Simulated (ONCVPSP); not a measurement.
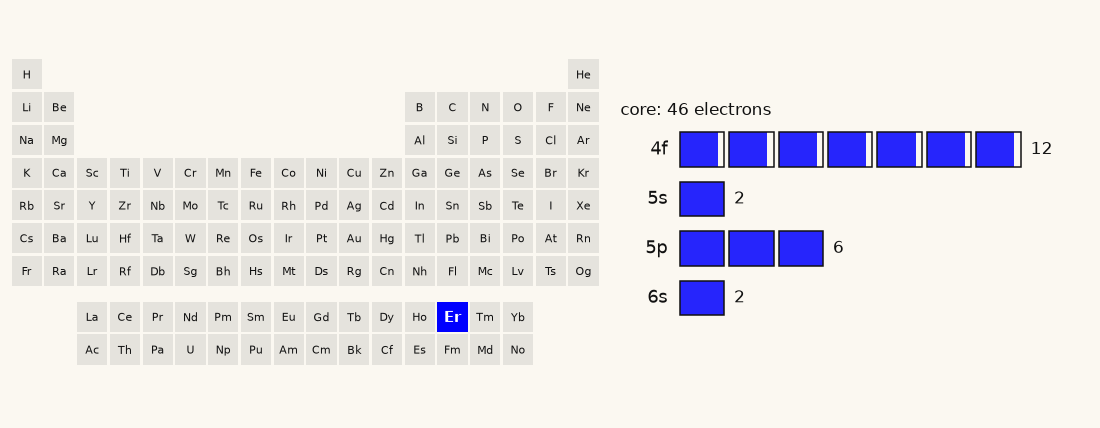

**Figure 1.** Left, the place of erbium in the periodic table; right, the valence shells of the reference configuration: a box for each of the 2l + 1 orbitals, shaded by the share of the shell that is filled, with the electron count at the right.

**Run report: Er, pseudopotential generation**

Erbium (Er, Z = 68), core [Kr] 4d10, reference valence 4f12 5s2 5p6 6s2, valence charge 22. Computed at this level: ONCV potential, LDA (Perdew-Zunger), scalar-relativistic, made with ONCVPSP 4.0.1.

**Output (extracts)**
```
ONCVPSP  (Optimized Norm-Conservinng Vanderbilt PSeudopotential)
scalar-relativistic version 4.0.1

#   n    l    f        energy (Ha)
    1    0    2.00    -2.1066728E+03
    2    0    2.00    -3.5395352E+02
    2    1    6.00    -3.1317740E+02
    3    0    2.00    -7.9287040E+01
    3    1    6.00    -6.6884949E+01
    3    2   10.00    -5.1333757E+01
    4    0    2.00    -1.5617662E+01
    4    1    6.00    -1.1536797E+01
    4    2   10.00    -6.0710287E+00
    4    3   12.00    -1.2329451E-01
    5    0    2.00    -1.9115496E+00
    5    1    6.00    -9.7469840E-01
    6    0    2.00    -1.4666437E-01

Reference configufation results
  iterations    38
  all-electron total energy (Ha)   -1.30781141D+04

Begin loop to  construct optimized pseudo wave functions
and semi-local pseudopoentials for all angular momenta

   Wellstate for l =  0  n =  7
     eigenvalue =   1.8533
     asymptotic potential =   2.3533
     half-point radius =  3.3195

Calculating optimized projector #   1

 for l=   0

    Fraction of norm inside rc  0.944828
    Optimizing pswf for qcut=   7.30 a_B^-1,  ecut=  26.66 Ha
    Residual kinetic energy error=  6.21D-07 Ha

    Energy error per electron        Cutoff
         Ha          eV             Ha
         0.01000     0.27211       13.83
         0.00100     0.02721       18.03
         0.00010     0.00272       21.25
         0.00001     0.00027       23.64

Calculating optimized projector #   2

 for l=   0

    Fraction of norm inside rc  0.049521
    Optimizing pswf for qcut=   7.30 a_B^-1,  ecut=  26.66 Ha
    Residual kinetic energy error=  1.94D-07 Ha

    Energy error per electron        Cutoff
         Ha          eV             Ha
         0.01000     0.27211        9.68
         0.00100     0.02721       15.24
         0.00010     0.00272       19.22
         0.00001     0.00027       22.36

Calculating optimized projector #   3

 for l=   0

    Fraction of norm inside rc  0.174127
    Optimizing pswf for qcut=   7.30 a_B^-1,  ecut=  26.66 Ha
    Residual kinetic energy error=  1.52D-06 Ha

    Energy error per electron        Cutoff
         Ha          eV             Ha
         0.01000     0.27211       14.63
         0.00100     0.02721       19.11
         0.00010     0.00272       22.32
         0.00001     0.00027       24.88

   Wellstate for l =  1  n =  7
     eigenvalue =   1.3253
     asymptotic potential =   1.8253
     half-point radius =  4.2693

Calculating optimized projector #   1

 for l=   1

    Fraction of norm inside rc  0.597502
    Optimizing pswf for qcut=   5.70 a_B^-1,  ecut=  16.26 Ha
    Residual kinetic energy error=  1.68D-03 Ha

    Energy error per electron        Cutoff
         Ha          eV             Ha
         0.01000     0.27211       10.33
         0.00100     0.02721       22.09
         0.00010     0.00272       78.16
         0.00001     0.00027       91.15

Calculating optimized projector #   2

 for l=   1

    Fraction of norm inside rc  0.066399
    Optimizing pswf for qcut=   5.70 a_B^-1,  ecut=  16.26 Ha
    Residual kinetic energy error=  1.12D-03 Ha

    Energy error per electron        Cutoff
         Ha          eV             Ha
         0.01000     0.27211        6.32
         0.00100     0.02721       16.55
         0.00010     0.00272       34.22
         0.00001     0.00027       78.10

WARNING wellstate: moderately localized bound state found for n= 5 l=  2
WARNING scattering state with energy  0.05000000
WARNING will be used for the first projector

   Wellstate for l =  2  n =  5
     eigenvalue =   0.0500
     asymptotic potential =   0.5500
     half-point radius =  3.5347

   Wellstate for l =  2  n =  6
     eigenvalue =   0.9500
     asymptotic potential =   1.4500
     half-point radius =  3.8761

Calculating optimized projector #   1

 for l=   2

    Fraction of norm inside rc  0.511383
    Optimizing pswf for qcut=   5.30 a_B^-1,  ecut=  14.03 Ha
    Residual kinetic energy error=  7.66D-06 Ha

    Energy error per electron        Cutoff
         Ha          eV             Ha
         0.01000     0.27211        7.16
         0.00100     0.02721        9.83
         0.00010     0.00272       11.91
         0.00001     0.00027       14.13

Calculating optimized projector #   2

 for l=   2

    Fraction of norm inside rc  0.252056
    Optimizing pswf for qcut=   5.30 a_B^-1,  ecut=  14.03 Ha
    Residual kinetic energy error=  1.59D-05 Ha

    Energy error per electron        Cutoff
         Ha          eV             Ha
         0.01000     0.27211        8.05
         0.00100     0.02721       10.63
         0.00010     0.00272       12.65
         0.00001     0.00027       14.61

Calculating optimized projector #   1

 for l=   3

    Fraction of norm inside rc  0.506519
    Optimizing pswf for qcut=  23.19 a_B^-1,  ecut= 268.82 Ha
    Residual kinetic energy error=  1.38D-04 Ha

    Energy error per electron        Cutoff
         Ha          eV             Ha
         0.01000     0.27211      203.97
         0.00100     0.02721      234.35
         0.00010     0.00272      442.71

Construct Vanderbilt / Kleinmman-Bylander projectors

B matrix Hermiticity error, ll=   0
   1   2    1.5382E-04
   1   3   -5.3181E-04
   2   3    9.3371E-05

  Orthonormal projector coefficients  2.9634E+01  4.1474E+00  4.2987E-01

B matrix Hermiticity error, ll=   1
   1   2   -2.5008E-04

  Orthonormal projector coefficients  2.2095E+01  1.9072E+00

B matrix Hermiticity error, ll=   2
   1   2    8.1406E-05

  Orthonormal projector coefficients  1.0721E+01  5.4248E-01

Model core correction analysis
  based on d2Exc/dn_idn_j

d2excae - all-electron derivatives

   -1.894016D-02   -1.177648D-02   -8.994525D-03   -1.304675D-03
   -1.177633D-02   -2.348812D-02   -2.071433D-02   -1.659230D-03
   -8.994552D-03   -2.071490D-02   -2.118694D-02   -3.319916D-03
   -1.304443D-03   -1.659163D-03   -3.319437D-03   -2.512831D-02

d2excps - pseudofunction derivatives with no core correction

   -4.034437D-02   -1.700576D-02   -1.166650D-02   -1.699655D-03
   -1.700593D-02   -2.562779D-02   -2.222530D-02   -1.809913D-03
   -1.166667D-02   -2.222514D-02   -2.233112D-02   -3.415072D-03
   -1.699437D-03   -1.809850D-03   -3.414595D-03   -2.513611D-02

rms 2nd derivative error    5.798387E-03

rmatch, rhocmatch    0.7968   22.0701

Teter function model core charge with specified parameters

d2excps - pseudofunction derivatives with core correction

   -2.902801D-02   -1.195968D-02   -8.538903D-03   -1.379421D-03
   -1.195979D-02   -1.884728D-02   -1.713208D-02   -1.492624D-03
   -8.538955D-03   -1.713178D-02   -1.820826D-02   -3.203532D-03
   -1.379190D-03   -1.492542D-03   -3.203045D-03   -2.511177D-02

rms 2nd derivative error    3.146646E-03

Pseudoatom total energy -193.426406

Diagnostic tests using Vanderbilt-Kleinman-Bylander pseudopotentials
  1 or more projectors used as specified by nproj input data

   l    rcore       rmatch      e in        delta e   norm test  slope test

   0   2.0018741   2.0626553  -1.9115496   0.0000020   1.0001600   1.0001540
   0   2.0018741   2.0626553  -0.1466644   0.0000017   1.0000285   1.0000239
   0   2.0018741   2.0626553   1.8533356   0.0000331   1.0002464   1.0002464

   1   1.5571182   1.6043956  -0.9746984  -0.0000081   1.0001121   1.0001345
   1   1.5571182   1.6043956   1.3253016   0.0000057   1.0003868   1.0003868

   2   2.1508619   2.2161667   0.0500000  -0.0000072   1.0000381   1.0000381
   2   2.1508619   2.2161667   0.9500000   0.0000131   1.0001047   1.0001047

   3   0.7027326   0.7240691  -0.1232945   0.0004310   1.0000973   0.9998708

 Testing for bound ghosts
   n   l    E NL Schr. Eq   E Basis Diag.   E Cutoff

       0                      -36.807196    139.86  WARNING - GHOST(-)
   1   0       -1.911548       -1.911546    139.86
   2   0       -0.146663       -0.100932    139.86

       1                      -12.206976    124.61  WARNING - GHOST(-)
   2   1       -0.974707       -0.973979    124.61

   3   2       -0.039738       -0.020191     95.63

   4   3       -0.122864       -0.058147    598.23

 Testing for highly-localized positive-energy ghosts
       l    <radius>/rc     E Basis Diag.   E Cutoff

       0        0.905366       11.487857    139.86  WARNING - GHOST(+)

       2        0.199660        0.392741     95.63  WARNING - GHOST(+)

Test configuration 0

   n   l     f        eae           eps        diff
   1   0  2.0000-2106.67283639
   2   0  2.0000 -353.95351610
   2   1  6.0000 -313.17739924
   3   0  2.0000  -79.28703952
   3   1  6.0000  -66.88494928
   3   2 10.0000  -51.33375730
   4   0  2.0000  -15.61766196
   4   1  6.0000  -11.53679718
   4   2 10.0000   -6.07102870
   4   3 12.0000   -0.12329451   -0.12286352    4.31D-04
   5   0  2.0000   -1.91154963   -1.91154767    1.97D-06
   5   1  6.0000   -0.97469840   -0.97470651   -8.12D-06
   6   0  2.0000   -0.14666437   -0.14666268    1.69D-06

    Total energies and differences
      AE_ref= -1.30781141D+04  AE_tst= -1.30781141D+04  dif=  0.00D+00
      PS_ref= -1.93426406D+02  PS_tst= -1.93426406D+02  dif=  0.00D+00
      PSP excitation error=  0.00D+00

Test configuration 1

   n   l     f        eae           eps        diff
   1   0  2.0000-2106.91865902
   2   0  2.0000 -354.19831087
   2   1  6.0000 -313.42233219
   3   0  2.0000  -79.53045908
   3   1  6.0000  -67.12839664
   3   2 10.0000  -51.57733534
   4   0  2.0000  -15.86167560
   4   1  6.0000  -11.78102681
   4   2 10.0000   -6.31556421
   4   3 12.0000   -0.36834295   -0.36780114    5.42D-04
   5   0  2.0000   -2.15930511   -2.15931792   -1.28D-05
   5   1  6.0000   -1.22165180   -1.22172513   -7.33D-05
   6   0  1.0000   -0.34313318   -0.34313672   -3.54D-06

    Total energies and differences
      AE_ref= -1.30781141D+04  AE_tst= -1.30778706D+04  dif=  2.44D-01
      PS_ref= -1.93426406D+02  PS_tst= -1.93183542D+02  dif=  2.43D-01
      PSP excitation error=  6.95D-04

Test configuration 2

   n   l     f        eae           eps        diff
   1   0  2.0000-2107.20475873
   2   0  2.0000 -354.48242989
   2   1  6.0000 -313.70665937
   3   0  2.0000  -79.81229628
   3   1  6.0000  -67.41027487
   3   2 10.0000  -51.85942330
   4   0  2.0000  -16.14443072
   4   1  6.0000  -12.06411525
   4   2 10.0000   -6.59911511
   4   3 12.0000   -0.65239759   -0.65172687    6.71D-04
   5   0  2.0000   -2.44718485   -2.44723611   -5.13D-05
   5   1  6.0000   -1.50737510   -1.50755769   -1.83D-04

    Total energies and differences
      AE_ref= -1.30781141D+04  AE_tst= -1.30774233D+04  dif=  6.91D-01
      PS_ref= -1.93426406D+02  PS_tst= -1.92736216D+02  dif=  6.90D-01
      PSP excitation error=  6.50D-04

Test configuration 3

psatom: WARNING lschvkbb convergence error n,l,iter=   4   3   3
ea(ii),et,emin,emax -1.228635E-01 -1.351499E-01 -1.351499E-01 -1.351499E-01
run_config: WARNING for fully non-local PS atom, stg. 1
 WARNING no output for configuration 4

Test configuration 4

psatom: WARNING lschvkbb convergence error n,l,iter=   4   3   3
ea(ii),et,emin,emax -1.228635E-01 -1.351499E-01 -1.351499E-01 -1.351499E-01
run_config: WARNING for fully non-local PS atom, stg. 1
 WARNING no output for configuration 5
```

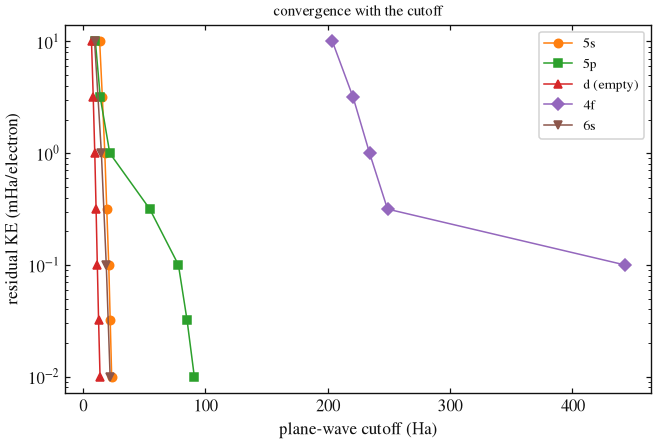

**Figure 2.** Residual kinetic energy of the pseudo-waves (the first of each channel, and further valence shells) beyond the plane-wave cutoff, as the generator prints it.

- Cutoffs for 1 mHa per electron: 4f: 234 Ha; 5p: 22 Ha; 5s: 18 Ha; 6s: 15 Ha; d (empty): 9.8 Ha.
- Cutoffs for the occupied states: 234 Ha for 1 mHa and 443 Ha for 0.1 mHa per electron. The first is set by 4f.
- Hardest wave at 1 mHa per electron: 4f, with rc = 0.70 bohr and qcut = 23.2 1/bohr. The optimisation minimises, but can't always remove, the kinetic energy above qcut²/2 = 269.1 Ha, and a larger rc would as a rule soften the wave at some cost in transferability. The potential isn't sound: its ghost test gives GHOST(-) flagged for s at -1001.6 eV, p at -332.2 eV; GHOST(+) flagged for d at 10.7 eV (flags above 300 eV left out).

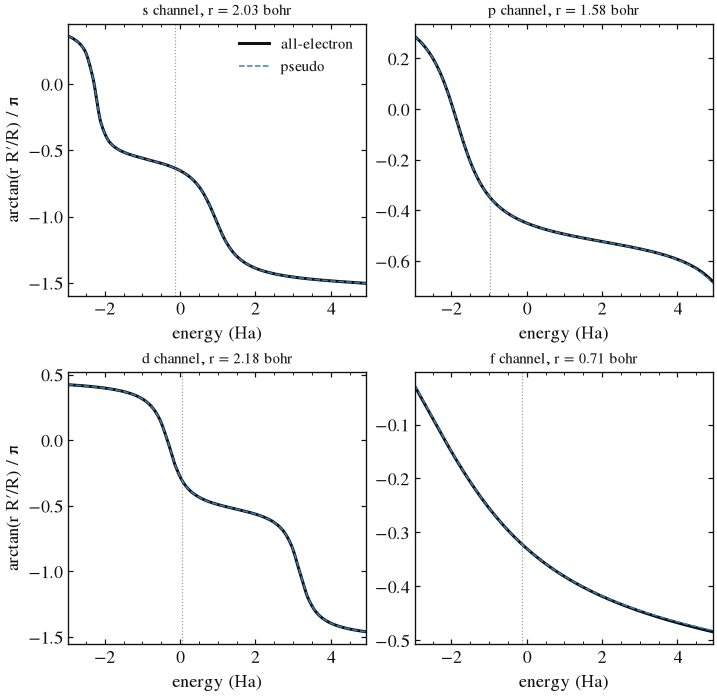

**Figure 3.** Unwrapped phase arctan(r R′/R) in units of π against energy, all-electron (solid) and pseudo (dashed); the pseudo phase is matched to the all-electron one at the reference energy. Here R(r) is the radial function. The dotted line marks the reference energy of the channel.

- Poles, where the radial function vanishes at the test radius: s: all-electron at -1.6 and 4.7 Ha, pseudo at -1.6 and 4.7 Ha; p: all-electron at 1.2 Ha, pseudo at 1.2 Ha; d: all-electron at 1.1 Ha, pseudo at 1.1 Ha; f: all-electron at no energy in the range, pseudo at no energy in the range.
- Range over which the phases agree within 0.05 rad: s: over the whole range drawn; p: over the whole range drawn; d: over the whole range drawn; f: over the whole range drawn.
- Ghost states: the plot shows none: the two phases stay within 0.03 rad of each other in all channels drawn. The separate test gives: GHOST(-) flagged for s at -1001.6 eV, p at -332.2 eV; GHOST(+) flagged for d at 10.7 eV (flags above 300 eV left out). The bound ghosts lie below the range of the plot.

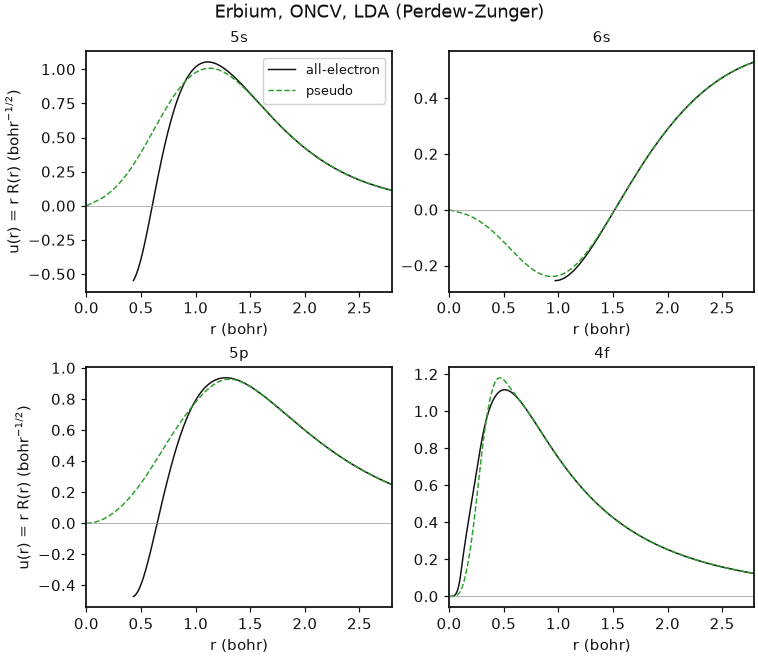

**Figure 4.** Pseudo-waves (dashed) against the all-electron radial functions (solid). The innermost oscillations of some all-electron curves aren't drawn. Reference configuration 4f12 5s2 5p6 6s2.

- Matching radii: 5s at 2.00 bohr; 6s at 2.00 bohr; 5p at 1.55 bohr; 4f at 0.70 bohr. The curves merge smoothly, so the plot gives these only roughly.
- Nodes of the pseudo-waves: 5s has no node; 6s has a node at about 1.5 bohr; 5p has no node; 4f has no node. A node in 6s is expected, since a lower shell of the same l is also in the valence and the two must stay orthogonal.

**Input file**
```
# ATOM AND REFERENCE CONFIGURATION
# atsym  z   nc   nv     iexc    psfile
  Er 68.00    9    4        3      upf
#
#   n    l    f
    1    0    2.00
    2    0    2.00
    2    1    6.00
    3    0    2.00
    3    1    6.00
    3    2   10.00
    4    0    2.00
    4    1    6.00
    4    2   10.00
    4    3   12.00
    5    0    2.00
    5    1    6.00
    6    0    2.00
#
# PSEUDOPOTENTIAL AND OPTIMIZATION
# lmax
    3
#
#   l,   rc,      ep,       ncon, nbas, qcut
    0    2.00    0.00    5   10    7.30
    1    1.55    0.00    4    8    5.70
    2    2.15    0.42    4    9    5.30
    3    0.70    0.00    4    8   23.20
#
# LOCAL POTENTIAL
# lloc, lpopt,  rc(5),   dvloc0
    4    5    0.60    0.00
#
# VANDERBILT-KLEINMAN-BYLANDER PROJECTORs
# l, nproj, debl
    0    3    2.00
    1    2    2.30
    2    2    0.90
    3    1    2.80
#
# MODEL CORE CHARGE
# icmod, fcfact, rcfact
    3    2.50    1.80
#
# LOG DERIVATIVE ANALYSIS
# epsh1, epsh2, depsh
   -3.00    5.00    0.02
#
# OUTPUT GRID
# rlmax, drl
    6.00    0.01
#
# TEST CONFIGURATIONS
# ncnf
    4
# nvcnf
#   n    l    f
    4
    4    3   12.00
    5    0    2.00
    5    1    6.00
    6    0    1.00
#
    4
    4    3   12.00
    5    0    2.00
    5    1    6.00
    6    0    0.00
#
    4
    4    3   11.00
    5    0    2.00
    5    1    6.00
    6    0    0.00
#
    4
    4    3   10.00
    5    0    2.00
    5    1    6.00
    6    0    0.00
#
```

Command:
```bash
oncvpsp.x < Er.dat > Er.out
```

**Summary**

- outcome: generated, with a ghost state
- cutoffs needed: 234 Ha and 443 Ha (the cutoffs at which the residual kinetic energy of the hardest occupied pseudo-wave falls to 1 and 0.1 mHa per electron)
- ghost test: GHOST(-) flagged for s at -1001.6 eV, p at -332.2 eV; GHOST(+) flagged for d at 10.7 eV (flags above 300 eV left out)
- configuration tests: 2 of 4 tests not solved
- rms error of d²Exc/dni dnj: 5.80 mHa without and 3.15 mHa with the model core
- largest excitation error among the tests solved: +19 meV (all-electron minus pseudo) for 4f12 5s2 5p6 6s1
- range over which the phases arctan(r R′/R) at the test radius agree within 0.05 rad (a looser test near the poles than one of phase shifts): s: over the whole range computed; p: over the whole range computed; d: over the whole range computed; f: over the whole range computed
- hardware: 1 CPU thread, shared host
- wall time: 5.1 s

**Notes**

The potential has a bound ghost state, so it can't be used as it stands. Warnings of the program, in the generation or the tests: wellstate: moderately localized bound state found for n= 5 l= 2; psatom: WARNING lschvkbb convergence error n,l,iter= 4 3 3.
